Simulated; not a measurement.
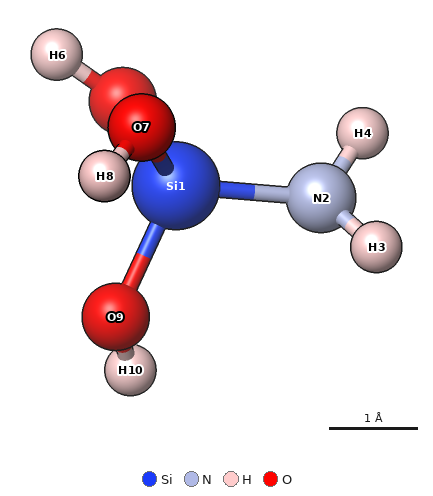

The starting structure (ball-and-stick view, seen at a tilt; atoms are numbered from 1 in the order of the input). Bond lengths as drawn: H–N 1.00 Å, H–O 0.94 Å, N–Si 1.70 Å and O–Si 1.64 to 1.65 Å.

**Molecular dynamics of SiNH₅O₃ (part 1 of 3)**

- system: SiNH₅O₃
- method: RHF/def2-SVP

One setting was made poor on purpose. It belongs to a series of runs on one base structure; here: dynamics from the start. Figures and captions count atoms from 1; the log counts them from 0 in places.

Output:
```
Engine: dft, aarch64-unknown-linux-gnu
Functional definition: HF
  exchange = exact_x
  correlation = 0
1018 factors; integrals over basis functions are off by at most 3.9e-4 eV
mean field evaluation 1: about -15525.8414 eV, gradient 5.4e1 eV
mean field evaluation 2: about -15525.8794 eV, gradient 5.4e1 eV
mean field evaluation 4: about -15531.1346 eV, gradient 2.9e0 eV
mean field evaluation 8: about -15531.1664 eV, gradient 2.1e-1 eV
mean field -15531.16650217 eV, -570.7598415519 hartree, gradient 2.6e-5 eV, S^2 0.000000; 0 other end points of the search recorded, 0 dependent functions left out
the calculation of the forces begins
reference -15531.16650217 eV, -570.7598415519 hartree; 25, 25 occupied and 74, 74 virtual orbitals, 1018 factors
md step     0: t =     0.00 fs  T =   270.0 K  F+E_penalty+E_count = -15531.16650217 eV  E_kin = 0.349002 eV  (33 SCF iters)
these checks for a lower state are left out or cut short: starts, cluster_reference, orbital_swaps, neighbouring_geometries, increment
1018 factors; integrals over basis functions are off by at most 3.8e-4 eV
mean field evaluation 16: about -15531.0491 eV, gradient 2.0e-4 eV
mean field -15531.04907735 eV, -570.7555262693 hartree, gradient 1.1e-5 eV, S^2 0.000000; 0 other end points of the search recorded, 0 dependent functions left out
[... from here on the field's lines of each further geometry are left out, up to the last ...]
md step     1: t =     2.00 fs  T =   255.0 K  F+E_penalty+E_count = -15531.04907735 eV  E_kin = 0.329608 eV  (31 SCF iters)
md step     2: t =     4.00 fs  T =   225.7 K  F+E_penalty+E_count = -15531.07253077 eV  E_kin = 0.291782 eV  (30 SCF iters)
md step     3: t =     6.00 fs  T =   142.2 K  F+E_penalty+E_count = -15530.93342654 eV  E_kin = 0.183755 eV  (31 SCF iters)
md step     4: t =     8.00 fs  T =   131.3 K  F+E_penalty+E_count = -15530.93624410 eV  E_kin = 0.169692 eV  (31 SCF iters)
md step     5: t =    10.00 fs  T =   109.8 K  F+E_penalty+E_count = -15530.89814482 eV  E_kin = 0.141985 eV  (32 SCF iters)
md step     6: t =    12.00 fs  T =   149.2 K  F+E_penalty+E_count = -15530.93394099 eV  E_kin = 0.192798 eV  (30 SCF iters)
md step     7: t =    14.00 fs  T =   162.5 K  F+E_penalty+E_count = -15530.96126322 eV  E_kin = 0.210110 eV  (31 SCF iters)
md step     8: t =    16.00 fs  T =   168.8 K  F+E_penalty+E_count = -15530.99744341 eV  E_kin = 0.218230 eV  (32 SCF iters)
md step     9: t =    18.00 fs  T =   172.0 K  F+E_penalty+E_count = -15530.96730460 eV  E_kin = 0.222295 eV  (32 SCF iters)
md step    10: t =    20.00 fs  T =   191.2 K  F+E_penalty+E_count = -15530.99064322 eV  E_kin = 0.247160 eV  (31 SCF iters)
md step    11: t =    22.00 fs  T =   135.8 K  F+E_penalty+E_count = -15530.91011361 eV  E_kin = 0.175521 eV  (31 SCF iters)
md step    12: t =    24.00 fs  T =   164.7 K  F+E_penalty+E_count = -15530.94920691 eV  E_kin = 0.212854 eV  (31 SCF iters)
md step    13: t =    26.00 fs  T =   142.1 K  F+E_penalty+E_count = -15530.87808462 eV  E_kin = 0.183622 eV  (31 SCF iters)
md step    14: t =    28.00 fs  T =   151.7 K  F+E_penalty+E_count = -15530.91973037 eV  E_kin = 0.196078 eV  (31 SCF iters)
md step    15: t =    30.00 fs  T =   175.2 K  F+E_penalty+E_count = -15530.89340202 eV  E_kin = 0.226482 eV  (32 SCF iters)
md step    16: t =    32.00 fs  T =   191.5 K  F+E_penalty+E_count = -15530.92911824 eV  E_kin = 0.247586 eV  (33 SCF iters)
md step    17: t =    34.00 fs  T =   212.1 K  F+E_penalty+E_count = -15530.95441990 eV  E_kin = 0.274224 eV  (32 SCF iters)
md step    18: t =    36.00 fs  T =   247.6 K  F+E_penalty+E_count = -15530.98255726 eV  E_kin = 0.320061 eV  (32 SCF iters)
md step    19: t =    38.00 fs  T =   265.4 K  F+E_penalty+E_count = -15531.01210836 eV  E_kin = 0.343081 eV  (31 SCF iters)
md step    20: t =    40.00 fs  T =   275.2 K  F+E_penalty+E_count = -15531.02453052 eV  E_kin = 0.355784 eV  (35 SCF iters)
md step    21: t =    42.00 fs  T =   254.1 K  F+E_penalty+E_count = -15530.99012282 eV  E_kin = 0.328457 eV  (32 SCF iters)
md step    22: t =    44.00 fs  T =   243.0 K  F+E_penalty+E_count = -15531.00913026 eV  E_kin = 0.314138 eV  (32 SCF iters)
md step    23: t =    46.00 fs  T =   224.6 K  F+E_penalty+E_count = -15530.92730132 eV  E_kin = 0.290328 eV  (31 SCF iters)
md step    24: t =    48.00 fs  T =   256.3 K  F+E_penalty+E_count = -15530.97129109 eV  E_kin = 0.331230 eV  (32 SCF iters)
md step    25: t =    50.00 fs  T =   205.6 K  F+E_penalty+E_count = -15530.89843498 eV  E_kin = 0.265812 eV  (32 SCF iters)
md step    26: t =    52.00 fs  T =   218.1 K  F+E_penalty+E_count = -15530.90391557 eV  E_kin = 0.281934 eV  (32 SCF iters)
md step    27: t =    54.00 fs  T =   209.9 K  F+E_penalty+E_count = -15530.93048803 eV  E_kin = 0.271307 eV  (31 SCF iters)
md step    28: t =    56.00 fs  T =   259.2 K  F+E_penalty+E_count = -15530.99488975 eV  E_kin = 0.335023 eV  (31 SCF iters)
md step    29: t =    58.00 fs  T =   281.8 K  F+E_penalty+E_count = -15530.99811695 eV  E_kin = 0.364206 eV  (31 SCF iters)
md step    30: t =    60.00 fs  T =   254.9 K  F+E_penalty+E_count = -15530.97504613 eV  E_kin = 0.329481 eV  (31 SCF iters)
md step    31: t =    62.00 fs  T =   201.7 K  F+E_penalty+E_count = -15530.89201604 eV  E_kin = 0.260737 eV  (31 SCF iters)
md step    32: t =    64.00 fs  T =   184.9 K  F+E_penalty+E_count = -15530.88858286 eV  E_kin = 0.239005 eV  (31 SCF iters)
md step    33: t =    66.00 fs  T =   174.6 K  F+E_penalty+E_count = -15530.83687041 eV  E_kin = 0.225705 eV  (31 SCF iters)
md step    34: t =    68.00 fs  T =   177.7 K  F+E_penalty+E_count = -15530.91330534 eV  E_kin = 0.229639 eV  (31 SCF iters)
md step    35: t =    70.00 fs  T =   174.5 K  F+E_penalty+E_count = -15530.87223481 eV  E_kin = 0.225544 eV  (31 SCF iters)
md step    36: t =    72.00 fs  T =   181.5 K  F+E_penalty+E_count = -15530.95621814 eV  E_kin = 0.234587 eV  (31 SCF iters)
md step    37: t =    74.00 fs  T =   207.5 K  F+E_penalty+E_count = -15530.93988958 eV  E_kin = 0.268269 eV  (31 SCF iters)
md step    38: t =    76.00 fs  T =   207.7 K  F+E_penalty+E_count = -15530.98525612 eV  E_kin = 0.268425 eV  (31 SCF iters)
md step    39: t =    78.00 fs  T =   208.3 K  F+E_penalty+E_count = -15530.99006204 eV  E_kin = 0.269261 eV  (31 SCF iters)
the calculation of the forces begins
reference -15530.93788655 eV, -570.7514400830 hartree; 25, 25 occupied and 74, 74 virtual orbitals, 1018 factors
1018 factors; integrals over basis functions are off by at most 3.5e-4 eV
mean field evaluation 320: about -15530.9379 eV, gradient 1.2e-5 eV
mean field -15530.93788655 eV, -570.7514400830 hartree, gradient 2.6e-5 eV, S^2 0.000000; 1 other end points of the search recorded, 0 dependent functions left out
the calculation of the forces begins
reference -15530.93788655 eV, -570.7514400830 hartree; 25, 25 occupied and 74, 74 virtual orbitals, 1018 factors
md step    40: t =    80.00 fs  T =   164.3 K  F+E_penalty+E_count = -15530.93788655 eV  E_kin = 0.212367 eV  (35 SCF iters)
```

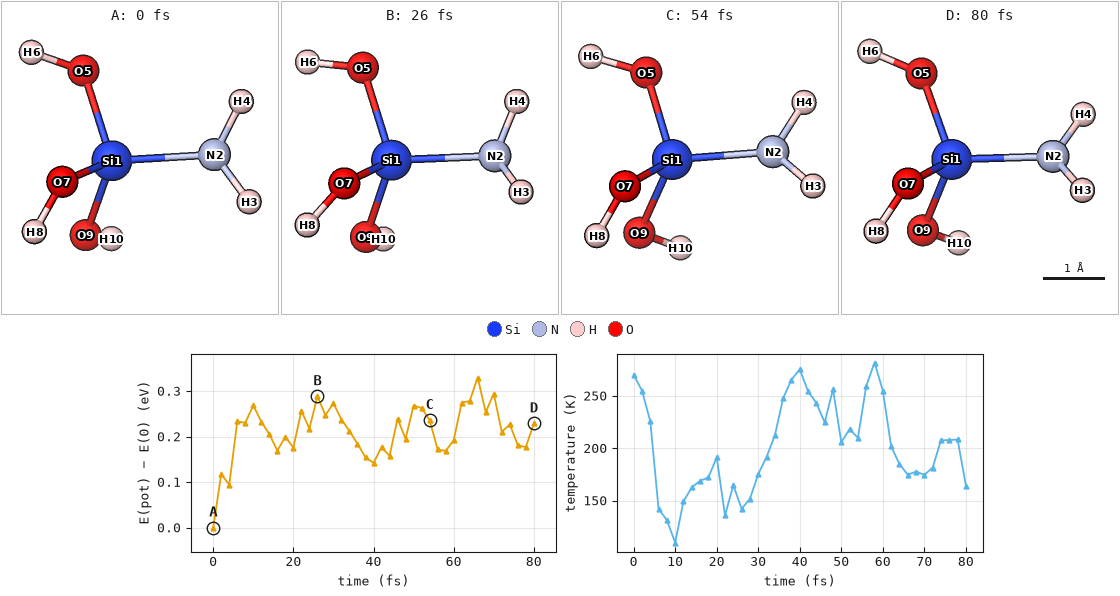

Frames of the molecular dynamics (ball-and-stick, seen on its broad side) above the curves, on which the letters mark them. The trajectory kept here has 41 frames over 80 fs. The temperature starts at 270 K, ranges from 110 to 282 K and averages 217 K over the second half. The potential energy ends 0.229 eV above its first value. After an unweighted best fit of the last frame on the first, the root-mean-square displacement is 0.27 Å, and H4 has moved furthest (0.56 Å).

```
Total energy: -15530.93788655 eV, -570.7514400830 hartree
Atom 0 at    -0.147208    -0.202515     0.263241 Å, force    -1.292111    -0.330498    -1.180790 eV/Å
Atom 1 at    -0.300213    -0.278249     1.932593 Å, force     0.449491    -0.376382    -0.931847 eV/Å
Atom 2 at    -0.927219     0.283554     2.432302 Å, force    -0.499870     0.497131     0.812016 eV/Å
Atom 3 at     0.336911    -0.835625     2.436135 Å, force     0.327378    -0.218813     0.841255 eV/Å
Atom 4 at     1.331568    -0.691816    -0.135634 Å, force     0.766810    -0.240331     0.965427 eV/Å
Atom 5 at     1.798178    -0.649097    -0.938683 Å, force     0.081596     0.122508    -0.684232 eV/Å
Atom 6 at    -0.483695     1.305555    -0.291951 Å, force    -0.159527    -0.140636    -0.075691 eV/Å
Atom 7 at    -1.198808     1.406158    -0.901928 Å, force     0.078257    -0.026595     0.031125 eV/Å
Atom 8 at    -1.227306    -1.233541    -0.504366 Å, force     0.992069     2.735089    -1.023224 eV/Å
Atom 9 at    -1.489857    -1.970470    -0.044050 Å, force    -0.744093    -2.021472     1.245961 eV/Å
Dipole moment:    -0.114875    -0.160006     0.108758 e Å
```

Trajectory as extended XYZ (Å, eV, eV/Å), 41 frames, from step=0 to step=40:
```
10
Properties=species:S:1:pos:R:3:forces:R:3 step=0 time_fs=0.0 energy=-15531.16650 temperature=270.0
Si   -0.0704   -0.1520    0.1847    0.0063  -0.0004   0.0024
N    -0.0256   -0.0765    1.8811   -0.0020  -0.0016  -0.0017
H    -0.8447    0.0684    2.4364    0.0007  -0.0004  -0.0009
H     0.8069    0.2177    2.3515    0.0012   0.0005   0.0007
O     1.4799   -0.4493   -0.2543   -0.0034   0.0012   0.0004
H     1.7662   -0.1360   -1.0973    0.0010  -0.0005   0.0007
O    -0.5755    1.1927   -0.6130   -0.0012   0.0024  -0.0025
H    -1.3850    1.1403   -1.0956   -0.0003  -0.0001   0.0006
O    -1.1438   -1.3006   -0.2997   -0.0024  -0.0010  -0.0006
H    -1.1008   -2.1531    0.1030    0.0003  -0.0001   0.0009
10
Properties=species:S:1:pos:R:3:forces:R:3 step=1 time_fs=2.0 energy=-15531.04908 temperature=255.0
Si   -0.0696   -0.1572    0.1857    0.1493   0.2573  -0.0197
N    -0.0263   -0.0842    1.8806   -0.3372  -0.7717  -1.5742
H    -0.8383    0.1011    2.3861   -1.1652   0.2569   0.8592
H     0.7786    0.2029    2.3390    1.4268   0.5115   0.8312
O     1.4799   -0.4393   -0.2503    0.5379   0.1609  -1.1431
H     1.7687   -0.1738   -1.1319   -0.4091  -0.3075   1.1347
O    -0.5709    1.2068   -0.6037   -1.2537  -0.7149  -0.5725
H    -1.3874    1.0414   -1.0964    1.0240   0.4655   0.5423
O    -1.1485   -1.2987   -0.3067    0.0145  -1.3357   0.5396
H    -1.1217   -2.1862    0.0883    0.0126   1.4776  -0.5974
10
Properties=species:S:1:pos:R:3:forces:R:3 step=2 time_fs=4.0 energy=-15531.07253 temperature=225.7
Si   -0.0681   -0.1607    0.1881    0.1527   0.4173  -0.2754
N    -0.0274   -0.0954    1.8734   -0.8480   0.1515   0.6512
H    -0.8825    0.1449    2.3687    0.7420  -0.1937  -0.1919
H     0.7958    0.2031    2.3574   -0.0327   0.0306   0.0131
O     1.4802   -0.4270   -0.2501    0.1357  -0.3840   0.2100
H     1.7482   -0.2208   -1.1254    0.0879   0.1119  -0.2841
O    -0.5678    1.2185   -0.5962   -0.8077  -1.2155  -0.1438
H    -1.3507    0.9622   -1.0837    0.3480   0.6977   0.0581
O    -1.1559   -1.3009   -0.3117    0.1693   0.3088  -0.0805
H    -1.1342   -2.1715    0.0535    0.0529   0.0754   0.0431
10
Properties=species:S:1:pos:R:3:forces:R:3 step=3 time_fs=6.0 energy=-15530.93343 temperature=142.2
Si   -0.0669   -0.1634    0.1905    0.1379   0.4706  -0.5013
N    -0.0307   -0.1068    1.8675   -0.3751   0.7680   1.8937
H    -0.8984    0.1819    2.3451    1.2568  -0.4179  -0.4202
H     0.8078    0.2032    2.3757   -1.0781  -0.3581  -0.6763
O     1.4813   -0.4162   -0.2496   -0.0935  -0.6320   1.0237
H     1.7238   -0.2620   -1.1285    0.3747   0.2563  -1.1605
O    -0.5646    1.2260   -0.5902    0.2202  -1.2097   0.6290
H    -1.3040    0.9151   -1.0713   -0.8745   0.5232  -0.7879
O    -1.1650   -1.3017   -0.3172    0.3503   1.9996  -0.6375
H    -1.1417   -2.1570    0.0228    0.0813  -1.3999   0.6373
10
Properties=species:S:1:pos:R:3:forces:R:3 step=4 time_fs=8.0 energy=-15530.93624 temperature=131.3
Si   -0.0657   -0.1656    0.1933    0.0197   0.4361  -0.6491
N    -0.0360   -0.1167    1.8679    0.6799   0.0570   0.6965
H    -0.8631    0.2034    2.3048   -0.5480   0.1409   0.5686
H     0.7855    0.1975    2.3660   -0.3603  -0.1624  -0.3116
O     1.4820   -0.4087   -0.2456    0.6018  -0.4132  -1.1571
H     1.7162   -0.2951   -1.1709   -0.2145  -0.0555   1.0101
O    -0.5602    1.2301   -0.5827   -0.6673  -1.6472   0.0771
H    -1.2934    0.8878   -1.0871   -0.0616   0.9375  -0.2478
O    -1.1740   -1.2972   -0.3250    0.4989  -0.2644   0.2624
H    -1.1494   -2.1961    0.0127    0.0513   0.9712  -0.2491
10
Properties=species:S:1:pos:R:3:forces:R:3 step=5 time_fs=10.0 energy=-15530.89814 temperature=109.8
Si   -0.0637   -0.1673    0.1958   -0.2427   0.3249  -0.7514
N    -0.0405   -0.1253    1.8704    0.4684  -0.7166  -0.4572
H    -0.8413    0.2279    2.2853   -1.5927   0.5390   1.0434
H     0.7576    0.1893    2.3491    0.9249   0.2535   0.4070
O     1.4832   -0.4022   -0.2447    0.5202  -0.5591  -0.8024
H     1.7022   -0.3315   -1.1709   -0.0816   0.0273   0.6445
O    -0.5573    1.2290   -0.5749   -1.0541  -1.6863  -0.2566
H    -1.2823    0.8946   -1.1126    0.3523   1.0480   0.1134
O    -1.1826   -1.2928   -0.3312    0.6579  -0.2059   0.2804
H    -1.1554   -2.1980   -0.0111    0.0474   0.9752  -0.2210
10
Properties=species:S:1:pos:R:3:forces:R:3 step=6 time_fs=12.0 energy=-15530.93394 temperature=149.2
Si   -0.0621   -0.1678    0.1972   -0.5429   0.1895  -0.8889
N    -0.0450   -0.1361    1.8705   -0.9478   0.6645   1.3544
H    -0.8729    0.2752    2.3060    0.6636  -0.5208  -0.2425
H     0.7677    0.1898    2.3547    0.1685  -0.0645  -0.0588
O     1.4846   -0.3970   -0.2474    0.0395  -0.6889   0.9834
H     1.6854   -0.3667   -1.1504    0.3765   0.1186  -1.1445
O    -0.5564    1.2236   -0.5681   -0.1983  -1.0172   0.2989
H    -1.2561    0.9406   -1.1326   -0.4250   0.5525  -0.4156
O    -1.1906   -1.2884   -0.3353    0.7664   2.5763  -0.5965
H    -1.1556   -2.1552   -0.0436    0.0995  -1.8100   0.7102
```

Timing: the run behind this (10 atoms in its input) took 84 s (wall time) on one thread of Arm Neoverse V1, with a peak memory of 0.18 GiB. Launch command: `dft run input.yaml --threads 1 --pin off --max-ram 2048MiB --backend cpu --events-out ev --progress --plain --runs-dir out`. The host was shared with other jobs. The program was a development build.
